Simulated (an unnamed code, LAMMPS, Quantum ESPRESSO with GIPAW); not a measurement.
# Si3Al4Li2H2O14: from melt to NMR spectrum, part 3 of 3

LAMMPS, the unnamed code and Quantum ESPRESSO with GIPAW; PBE.

So far. Step 1 (A classical quench): After the quench: 2 Li replaced by H on a nearby anion, under-bonded ones first and one H each. Step 3 (Electric field gradients): The largest coupling is 12.9 MHz, on Al6 (Al[4]).

## (5) GIPAW: job nmr

Level of this step: DFT, PBE, plane-wave PAW (pslibrary 1.0.0 recipes), scalar-relativistic, GIPAW shieldings (Quantum ESPRESSO with GIPAW).

A weak, long-wave magnetic field induces currents, and the field that they make at each nucleus is its shielding.

nmr.in reads:

```
&inputgipaw
  job = 'nmr'
  prefix = 'x'
  tmp_dir = './tmp/'
  restart_mode = 'from_scratch'
  verbosity = 'low'
  q_gipaw = 0.01
  spline_ps = .true.
  conv_threshold = 1.0d-12
  use_nmr_macroscopic_shape = .false.
  pawproj(1) = .true.
  pawproj(2) = .true.
  pawproj(3) = .true.
  pawproj(4) = .true.
  pawproj(5) = .true.
/
```

Command:

```console
mpirun -np 4 gipaw.x -in nmr.in > nmr.out
```

Output:

```text
[banner, memory and clock lines left out]
[a note of our patched build left out]

     Parallelizing q-star over 1 images

     IMPORTANT: XC functional enforced from input :
     Exchange-correlation= PBE
                           (   1   4   3   4   0   0   0)
     Any further DFT definition will be discarded
     Please, verify this is what you really want

     Check: negative core charge=   -0.000003
[...]
projs nearly linearly dependent: l=0  n1,n2= 1, 2  s=  0.99968852
[...]
alpha_pv=     86.5819 eV

     spline_ps is .false., expect some extrapolation errors

     q-space interpolation up to    60.00 Rydberg

     GIPAW job: nmr
     NMR macroscopic correction: no
[...]
Computing the magnetic susceptibility     isolve=0    ethr=  0.1000E-11
     Starting from scratch
     k-point #    1 of     4      pool #  1
[...]
End of magnetic susceptibility calculation

     f-sum rule (1st term):
          -107.0530         -0.0014         -0.0213
            -0.0016       -107.0555         -0.0011
            -0.0216         -0.0004       -107.0797

     f-sum rule (2nd term):
            -2.3434          0.0024          0.0183
             0.0025         -2.3056          0.0036
             0.0182          0.0032         -2.3097

     f-sum rule (should be  -109.4147):
          -109.3964          0.0010         -0.0030
             0.0009       -109.3611          0.0025
            -0.0034          0.0028       -109.3895

[... susceptibilities left out ...]
     Contributions to the NMR chemical shifts: -------------------------------

     Macroscopic shape contribution in ppm:                    0.00
             0.0000          0.0000          0.0000
             0.0000          0.0000          0.0000
             0.0000          0.0000          0.0000

     Core contribution in ppm:

     Atom  1  Si  pos: (  0.460391  0.773102  0.031083)  core sigma:         837.79
     Atom  2  Si  pos: (  0.204999  0.664811  0.365363)  core sigma:         837.79
     Atom  3  Si  pos: (  0.955979  0.484696  0.035387)  core sigma:         837.79
     Atom  4  Al  pos: (  0.444398  0.490101  0.671114)  core sigma:         766.76
     Atom  5  Al  pos: (  0.249755  0.119811  0.216772)  core sigma:         766.76
     Atom  6  Al  pos: (  0.583863  0.425210  0.298698)  core sigma:         766.76
     Atom  7  Al  pos: (  0.640756  0.186458  0.919709)  core sigma:         766.76
     Atom  8  Li  pos: (  0.114074  0.198997  0.827269)  core sigma:           0.00
     Atom  9  Li  pos: (  0.440964  0.063652  0.553749)  core sigma:           0.00
     Atom 10  H   pos: (  0.819528  0.567481  0.695795)  core sigma:           0.00
     Atom 11  H   pos: (  0.863938 -0.005158  0.773349)  core sigma:           0.00
     Atom 12  O   pos: (  0.406801  0.613965  0.213749)  core sigma:         271.07
     Atom 13  O   pos: (  0.440317  0.259859  0.779990)  core sigma:         271.07
     Atom 14  O   pos: (  0.651720  0.511433  0.522467)  core sigma:         271.07
     Atom 15  O   pos: (  0.839061  0.133877  0.766128)  core sigma:         271.07
     Atom 16  O   pos: (  0.273485  0.913368  0.040959)  core sigma:         271.07
[...]
Atom 25  O   pos: (  0.654373  0.888175  0.089632)  core sigma:         271.07

     Bare contribution in ppm:

     Atom  1  Si  pos: (  0.460391  0.773102  0.031083)  bare sigma:         -27.31
[...]
Atom  2  Si  pos: (  0.204999  0.664811  0.365363)  bare sigma:         -26.45
[...]
Atom  3  Si  pos: (  0.955979  0.484696  0.035387)  bare sigma:         -27.08
[...]
Atom  4  Al  pos: (  0.444398  0.490101  0.671114)  bare sigma:         -17.73
[...]
Atom  5  Al  pos: (  0.249755  0.119811  0.216772)  bare sigma:         -17.65
[...]
Atom  1  Si  pos: (  0.460391  0.773102  0.031083)  Total sigma:         402.80
[...]
Si      1    anisotropy:    -78.69    eta:    0.5855
[...]
Atom  2  Si  pos: (  0.204999  0.664811  0.365363)  Total sigma:         405.02
[...]
Si      2    anisotropy:   -108.26    eta:    0.5683
[...]
Atom  3  Si  pos: (  0.955979  0.484696  0.035387)  Total sigma:         410.34
[...]
Si      3    anisotropy:    -52.26    eta:    0.7654
[...]
Atom  4  Al  pos: (  0.444398  0.490101  0.671114)  Total sigma:         479.31
[...]
Al      4    anisotropy:    -25.06    eta:    0.7519
[...]
Atom  5  Al  pos: (  0.249755  0.119811  0.216772)  Total sigma:         486.38
[...]
Al      5    anisotropy:     36.58    eta:    0.5187
[...]
Atom  6  Al  pos: (  0.583863  0.425210  0.298698)  Total sigma:         486.22
[...]
Al      6    anisotropy:     85.77    eta:    0.7141
[...]
Atom  7  Al  pos: (  0.640756  0.186458  0.919709)  Total sigma:         476.51
[...]
Al      7    anisotropy:    -41.86    eta:    0.2863
[...]
Atom  8  Li  pos: (  0.114074  0.198997  0.827269)  Total sigma:          82.07
[...]
Li      8    anisotropy:      6.47    eta:    0.3336
[...]
Atom  9  Li  pos: (  0.440964  0.063652  0.553749)  Total sigma:          81.92
[...]
Li      9    anisotropy:    -11.10    eta:    0.7253
[...]
Atom 10  H   pos: (  0.819528  0.567481  0.695795)  Total sigma:          13.77
[...]
H      10    anisotropy:     31.84    eta:    0.1128
[...]
Atom 11  H   pos: (  0.863938 -0.005158  0.773349)  Total sigma:          20.70
[...]
H      11    anisotropy:     20.51    eta:    0.2554
[...]
Atom 12  O   pos: (  0.406801  0.613965  0.213749)  Total sigma:         166.28
[...]
O      12    anisotropy:     40.34    eta:    0.9512
[...]
Atom 13  O   pos: (  0.440317  0.259859  0.779990)  Total sigma:         213.60
[...]
O      13    anisotropy:    -30.51    eta:    0.8460
[...]
Atom 14  O   pos: (  0.651720  0.511433  0.522467)  Total sigma:         207.13
[...]
O      14    anisotropy:     53.46    eta:    0.9648
[...]
Atom 15  O   pos: (  0.839061  0.133877  0.766128)  Total sigma:         256.17
[...]
O      15    anisotropy:     25.87    eta:    0.7257
[...]
Atom 16  O   pos: (  0.273485  0.913368  0.040959)  Total sigma:         180.16
[...]
O      16    anisotropy:     34.66    eta:    0.6769
[...]
Atom 17  O   pos: (  0.436571  0.696133  0.815075)  Total sigma:         212.34
[...]
O      17    anisotropy:     73.67    eta:    0.2724
[...]
Atom 18  O   pos: (  0.743307  0.376156  0.091060)  Total sigma:         198.34
[...]
O      18    anisotropy:     55.49    eta:    0.4393
[...]
Atom 19  O   pos: (  0.219408  0.889914  0.432052)  Total sigma:         205.01
[...]
O      19    anisotropy:     46.71    eta:    0.7016
[...]
Atom 20  O   pos: (  0.115677  0.299518  0.100756)  Total sigma:         201.80
[...]
O      20    anisotropy:     68.05    eta:    0.3826
[...]
Atom 21  O   pos: (  0.458158  0.212135  0.318711)  Total sigma:         204.70
[...]
O      21    anisotropy:    -46.43    eta:    0.2601
[...]
Atom 22  O   pos: (  0.006122  0.633213  0.242267)  Total sigma:         195.02
[...]
O      22    anisotropy:     61.91    eta:    0.2114
[...]
Atom 23  O   pos: (  0.230621  0.506590  0.531137)  Total sigma:         193.87
[...]
O      23    anisotropy:     35.69    eta:    0.5414
[...]
Atom 24  O   pos: (  0.899484  0.612658  0.808485)  Total sigma:         222.89
[...]
O      24    anisotropy:     56.34    eta:    0.1274
[...]
Atom 25  O   pos: (  0.654373  0.888175  0.089632)  Total sigma:         181.68
[...]
O      25    anisotropy:     27.70    eta:    0.1769
[...]
```

This build of gipaw.x prints that it isn't audited and that its numbers are no references by themselves.

The f-sum rule, a check on cutoff and mesh, is missed by at most 0.054 electrons on its diagonal, or 0.002 an atom.

## (6) Sites, surroundings and shifts

A spectrum shows classes of sites and no single atoms, so each atom is labelled by its neighbours.

Shifts follow from reference lines fitted to measured solids with this functional and these files. 29Si: δ = (307.6 − σ) / 1.246, zero at TMS, fitted to 11 measured sites in Al2Si2O5(OH)4, Al2SiO5, BaSiO3, Li2Si2O5, LiAlSi2O6, Mg3Si4O10(OH)2, Na2Si2O5, SiO2 and SrLi2SiO4 and others, with a scatter of 1.4 ppm (standard error over the points kept); 27Al: δ = (560.1 − σ) / 0.902, zero at aqueous Al3+, fitted to 7 measured sites in Al2O3, Al2PO4(OH)3, Al2SiO5, AlOOH, AlPO4 and Na2Al2B2O7, with a scatter of 4.0 ppm (standard error over the points kept); 7Li: δ = (88.02 − σ), zero at aqueous Li+, fitted to 7 measured sites in Li2CO3, Li2O, Li2S, Li2Si2O5, Li3PO4, LiF and SrLi2SiO4, with a scatter of 0.56 ppm (standard error over the points kept); 17O: δ = (263.5 − σ) / 1.182, zero at liquid water, fitted to 7 measured sites in Al2O3, Li2SO4·H2O, MgO, Na2Si2O5 and SiO2, with a scatter of 5.0 ppm (standard error over the points kept). Those crystals were relaxed in atoms and cell by the unnamed code on the PAW set used for this model (soft_1). The σ that goes into the lines is σ_iso plus the shape term of a spherical sample, 7.2 ppm here. No line is used for 1H: its fit to 5 measured sites scatters by 1.0 ppm, over our bar. The silicon line rests on four-coordinate oxides alone. Of the shifts, all of 27Al (fitted from 12.6 to 70.3 ppm) and all of 7Li (fitted from -0.65 to 2.8 ppm) lie beyond the fitted range, where the error can exceed the scatter.

The shieldings hold no macroscopic shape term. Neighbours count within bond cut-offs, each next neighbour once, also across a shared edge; Qn counts bridges to any network cation, and angles are those at anions between two network cations; modifiers count anions within a fixed reach (Li 2.6, Na and Ca 3.0, Sr 3.2, Ba 3.4, K 3.45 Å to O), and bonds to H stay out of an anion's mean; (×n) marks like atoms. Qn is a tetrahedron with n bridging anions; a number in brackets is a coordination number. C_Q is for 27Al, 7Li, 2H and 17O.

```
atom      surroundings                                   further  mean bond (Å)  bridge angle (°)  σ_iso (ppm)  span (ppm)  δ_iso (ppm)  C_Q (MHz)   η_Q
 Si1                Q4  next 4 Al, 1 Si (an anion bridges three)          1.636               128        402.8        94.0        -82.2          -     -
 Si2                Q4  next 3 Al, 2 Si (an anion bridges three)          1.661               123        405.0       128.8        -84.0          -     -
 Si3                Q3  next 3 Al, 1 Si (an anion bridges three)          1.638               143        410.3        65.6        -88.2          -     -
 Al4             Al[4]                           next 2 Al, 2 Si          1.763               125        479.3        31.3         81.5       4.03  0.76
 Al5             Al[4]                           next 1 Al, 3 Si          1.765               131        486.4        42.9         73.7      12.17  0.36
 Al6             Al[4]  next 3 Al, 3 Si (an anion bridges three)          1.794               120        486.2       106.2         73.8     -12.88  0.84
 Al7             Al[4]  next 2 Al, 2 Si (an anion bridges three)          1.801               118        476.5        45.9         84.6       9.07  0.36
 Li8             Li[4]                                         -          2.069                 -        82.07         7.2        -1.26      0.199  0.41
 Li9             Li[3]                                         -          2.043                 -        81.92        13.8        -1.11     -0.239  0.33
 H10        H of Si-OH                      next anion at 1.72 Å          1.007                 -        13.77        33.0            -      0.188  0.07
 H11        H of Al-OH                      next anion at 2.28 Å          0.980                 -        20.70        22.3            -      0.271  0.06
 O12   O on 3 (AlSiSi)                                         -          1.796                 -        166.3        53.1         76.2       5.36  0.57
 O13  bridging Al-O-Al                                 near 2 Li          1.766               119        213.6        39.1         36.1       2.22  0.60
 O14  bridging Al-O-Al                                         -          1.750               106        207.1        70.7         41.6       2.96  0.60
 O15             Al-OH                                 near 1 Li          1.775                 -        256.2        32.1          0.1      -7.71  0.45
 O16  bridging Al-O-Si                                 near 1 Li          1.701               114        180.2        42.5         64.4      -3.08  0.88
 O17  bridging Al-O-Si                                         -          1.666               153        212.3        80.4         37.2      -4.14  0.71
 O18   O on 3 (AlAlSi)                                         -          1.819                 -        198.3        63.6         49.0       4.80  0.25
 O19  bridging Al-O-Si                                 near 1 Li          1.713               117        205.0        57.6         43.4      -3.98  0.41
 O20  bridging Al-O-Si                                 near 1 Li          1.680               156        201.8        76.7         46.1      -4.58  0.41
 O21  bridging Al-O-Al                                 near 1 Li          1.724               135        204.7        50.5         43.7      -2.31  0.78
 O22  bridging Si-O-Si                                         -          1.630               129        195.0        66.3         51.8      -5.61  0.41
 O23  bridging Al-O-Si                                         -          1.685               122        193.9        42.1         52.8      -3.81  0.66
 O24             Si-OH                                         -          1.618                 -        222.9        58.7         28.3      -7.14  0.54
 O25  bridging Al-O-Si                                         -          1.681               117        181.7        29.3         63.1      -3.94  0.74
```

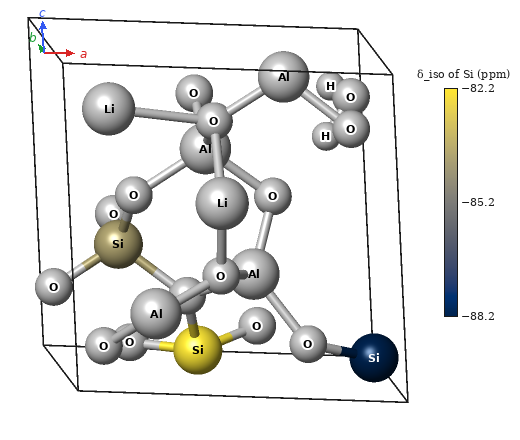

The Si atoms coloured by δ_iso. Bonds to atoms that aren't drawn are left out.

Gathered by surroundings (P_Q = |C_Q| (1 + η²/3)^½):

| nucleus | surroundings | atoms | scale | mean (ppm) | range (ppm) | mean P_Q (MHz) |
| --- | --- | --- | --- | --- | --- | --- |
| 29Si | Q4 | 2 | δ_iso | -83.1 | -84.0 to -82.2 | - |
| 29Si | Q3 | 1 | δ_iso | -88.2 | - | - |
| 27Al | Al[4] | 4 | δ_iso | 78.4 | 73.7 to 84.6 | 10.11 |
| 7Li | Li[3] | 1 | δ_iso | -1.11 | - | 0.243 |
| 7Li | Li[4] | 1 | δ_iso | -1.26 | - | 0.204 |
| 1H | H of Si-OH | 1 | σ_iso | 13.77 | - | - |
| 1H | H of Al-OH | 1 | σ_iso | 20.70 | - | - |
| 17O | O on 3 (AlSiSi) | 1 | δ_iso | 76.2 | - | 5.65 |
| 17O | bridging Si-O-Si | 1 | δ_iso | 51.8 | - | 5.76 |
| 17O | bridging Al-O-Si | 6 | δ_iso | 51.2 | 37.2 to 64.4 | 4.18 |
| 17O | O on 3 (AlAlSi) | 1 | δ_iso | 49.0 | - | 4.85 |
| 17O | bridging Al-O-Al | 3 | δ_iso | 40.5 | 36.1 to 43.7 | 2.67 |
| 17O | Si-OH | 1 | δ_iso | 28.3 | - | 7.47 |
| 17O | Al-OH | 1 | δ_iso | 0.1 | - | 7.97 |

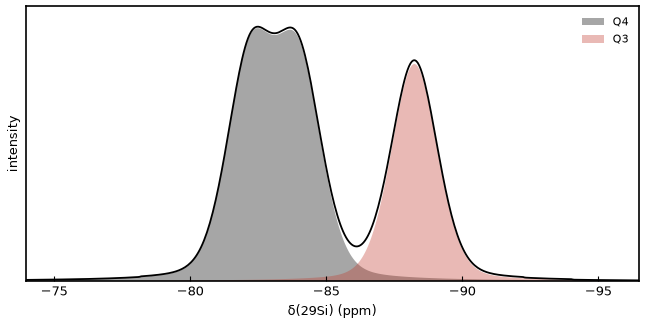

Simulated spectrum: 29Si MAS at 12.5 kHz, 9.4 T (79.6 MHz), lines broadened by 2 ppm; rigid lattice, with dipolar and J couplings left out. Well-separated maxima, weaker and overlapping ones left out (ppm: height): -82.5: 1.00, -88.3: 0.87.

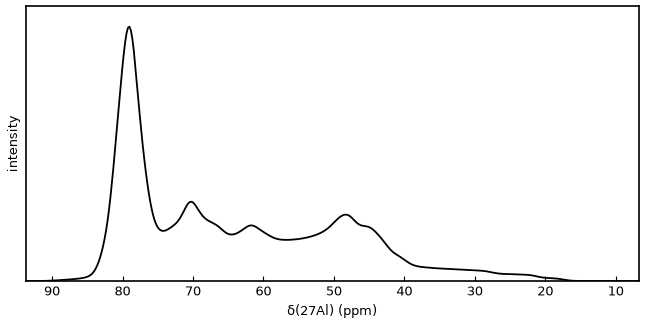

Simulated spectrum: 27Al fast MAS, 20 T (222.1 MHz), central transition to second order, lines broadened by 2 ppm; rigid lattice, with dipolar and J couplings and satellite transitions left out. Well-separated maxima, weaker and overlapping ones left out (ppm: height): 79.0: 1.00, 70.3: 0.31, 48.3: 0.26.

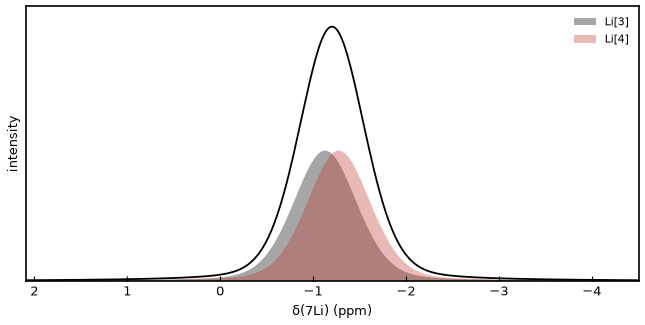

Simulated spectrum: 7Li fast MAS, 16.4 T (271.4 MHz), central transition to second order, lines broadened by 0.8 ppm; rigid lattice, with dipolar and J couplings and satellite transitions left out. Well-separated maxima, weaker and overlapping ones left out (ppm: height): -1.20: 1.00.

## (7) A run with a fault

scf.in reads:

```
&control
  calculation = 'scf'
  prefix = 'x'
  outdir = './tmp/'
  pseudo_dir = './'
/
&system
  ibrav = 0
  nat = 25
  ntyp = 5
  ecutwfc = 50
  ecutrho = 330
  nbnd = 58
  nosym = .true.
/
&electrons
  conv_thr = 1.0d-09
  mixing_beta = 0.7
  electron_maxstep = 3
/
ATOMIC_SPECIES
  Si 28.085 Si.pbe-n-kjpaw_psl.1.0.0-gipaw.UPF
  Al 26.982 Al.pbe-n-kjpaw_psl.1.0.0-gipaw.UPF
  Li 6.940 Li.pbe-sl-kjpaw_psl.1.0.0-gipaw.UPF
  H 1.008 H.pbe-kjpaw_psl.1.0.0-gipaw.UPF
  O 15.999 O.pbe-n-kjpaw_psl.1.0.0-gipaw.UPF
CELL_PARAMETERS angstrom
  6.91794819 0.11095841 -0.32361896
  0.11095841 6.55736115 0.21420107
  -0.32361896 0.21420107 6.82524407
ATOMIC_POSITIONS crystal
  Si 0.44927777 0.80811097 0.02748484
  Si 0.21103671 0.68692095 0.35922677
[... 17 atom lines left out ...]
  O 0.11540851 0.31122179 0.09795451
  O 0.47130432 0.20501320 0.33934770
  O 0.00606499 0.66138421 0.22538865
  O 0.24767821 0.51344494 0.53463875
  O 0.93045749 0.60377003 0.84563664
  O 0.64467738 0.92422937 0.09252200
K_POINTS automatic
  2 2 2 1 1 1
```

Command:

```console
mpirun -np 4 pw.x -nk 2 -in scf.in > scf.out
```

Output:

```text
[banner, memory and clock lines left out]
bravais-lattice index     =            0
     lattice parameter (alat)  =      13.0890  a.u.
     unit-cell volume          =    2081.9508 (a.u.)^3
     number of atoms/cell      =           25
     number of atomic types    =            5
     number of electrons       =       116.00
     number of Kohn-Sham states=           58
     kinetic-energy cutoff     =      50.0000  Ry
     charge density cutoff     =     330.0000  Ry
     scf convergence threshold =      1.0E-09
     mixing beta               =       0.7000
     number of iterations used =            8  plain     mixing
     Exchange-correlation= SLA-PW-PBX-PBC
                           (   1   4   3   4   0   0   0)
[...]
Si                4.00    28.08500     Si( 1.00)
     Al                3.00    26.98200     Al( 1.00)
     Li                3.00     6.94000     Li( 1.00)
     H                 1.00     1.00800     H ( 1.00)
     O                 6.00    15.99900     O ( 1.00)

     No symmetry found
[...]
number of k points=     4
[...]
Dense  grid:   210735 G-vectors     FFT dimensions: (  75,  72,  75)

     Smooth grid:    99381 G-vectors     FFT dimensions: (  60,  60,  60)

     Check: negative core charge=   -0.000003

     Initial potential from superposition of free atoms

     starting charge     115.9799, renormalised to     116.0000
     Starting wfcs are   96 randomized atomic wfcs

     Self-consistent Calculation

     iteration #  1     ecut=    50.00 Ry     beta= 0.70
     Davidson diagonalization with overlap
     ethr =  1.00E-02,  avg # of iterations =  2.0

     total energy              =    -911.83379020 Ry
     estimated scf accuracy    <       7.12850893 Ry

     iteration #  2     ecut=    50.00 Ry     beta= 0.70
     Davidson diagonalization with overlap
     ethr =  6.15E-03,  avg # of iterations =  6.8

     total energy              =    -916.01145925 Ry
     estimated scf accuracy    <       2.43660849 Ry

     iteration #  3     ecut=    50.00 Ry     beta= 0.70
     Davidson diagonalization with overlap
     ethr =  2.10E-03,  avg # of iterations =  2.5

     total energy              =    -915.88483154 Ry
     estimated scf accuracy    <       0.73326591 Ry

     End of self-consistent calculation

     convergence NOT achieved after   3 iterations: stopping

     XML data file, charge density
```

The SCF did not converge, so no response was computed. The fault: too few SCF iterations.

## (8) Results

```yaml
non_bridging_anions_with_oh_per_network_cation: 0.29
29si_in_q4: 2 atoms, mean δ_iso -83.1 ppm
29si_in_q3: 1 atom, mean δ_iso -88.2 ppm
27al_al_with_4_neighbours: 4 atoms, mean δ_iso 78.4 ppm, mean P_Q 10.11 MHz
7li_li_with_3_neighbours: 1 atom, mean δ_iso -1.11 ppm, mean P_Q 0.24 MHz
7li_li_with_4_neighbours: 1 atom, mean δ_iso -1.26 ppm, mean P_Q 0.20 MHz
1h_h_of_si_oh: 1 atom, mean σ_iso 13.77 ppm
1h_h_of_al_oh: 1 atom, mean σ_iso 20.70 ppm
17o_o_on_3_alsisi: 1 atom, mean δ_iso 76.2 ppm, mean P_Q 5.65 MHz
17o_bridging_si_o_si: 1 atom, mean δ_iso 51.8 ppm, mean P_Q 5.76 MHz
17o_bridging_al_o_si: 6 atoms, mean δ_iso 51.2 ppm, mean P_Q 4.18 MHz
17o_o_on_3_alalsi: 1 atom, mean δ_iso 49.0 ppm, mean P_Q 4.85 MHz
17o_bridging_al_o_al: 3 atoms, mean δ_iso 40.5 ppm, mean P_Q 2.67 MHz
17o_si_oh: 1 atom, mean δ_iso 28.3 ppm, mean P_Q 7.47 MHz
17o_al_oh: 1 atom, mean δ_iso 0.1 ppm, mean P_Q 7.97 MHz
```

**Reading.** The 25 atoms fall into 14 classes of surroundings; 29Si covers δ_iso -88.2 to -82.2 ppm over Q4 and Q3. The mean 29Si shift doesn't fall clearly at every step from Q3 to Q4 here (+5.2 ppm per bridge), as the usual order would have it; the next neighbours differ from site to site, which moves the shift too. Al-O-Si bridges have a mean P_Q of 4.2 MHz and Si-O-Si bridges 5.8 MHz, the drop that parts them in ¹⁷O MQMAS. The cell shrank by 0.3 % in volume. The shares of structural units belong to this one small cell, cooled at 100 K/ps, and are not those of a real glass; strain and the lack of motion tend to raise C_Q of tetrahedral and modifier sites. The protons were placed by hand on the quenched network, which was not melted with them. In tests on four oxide crystals this set-up gave field gradients 4 to 9 % above those of a second PAW code at oxygen, and 6 % below at Al in corundum. Shieldings of H without the shape term lie 7.2 ppm below those of a spherical sample. Hydrogen's values are less sure: it is a fixed classical nucleus here, and the bulk susceptibility matters on its narrow scale. The k mesh (2×2×2, shifted) is coarse and was not converged for this cell.

[Banner, clock, file and message-heading lines were taken out of the pw.x and gipaw.x logs.]

[Logs are printed without paths, hosts, clocks, repeated set-up lines and the standing remarks that a program may print on its own settings, such as how far it seeks lower states.]

[Hosts, paths, dates, database ids (printed as entryN), source tags and the programs' standing remarks are cut or masked in the printed files.]

[Where a shifted k mesh is named, it is that of the shielding runs; field gradients and relaxations by the unnamed code can have run on the unshifted mesh.]

[This study's Quantum ESPRESSO runs used a patched development version (8.0dev).]
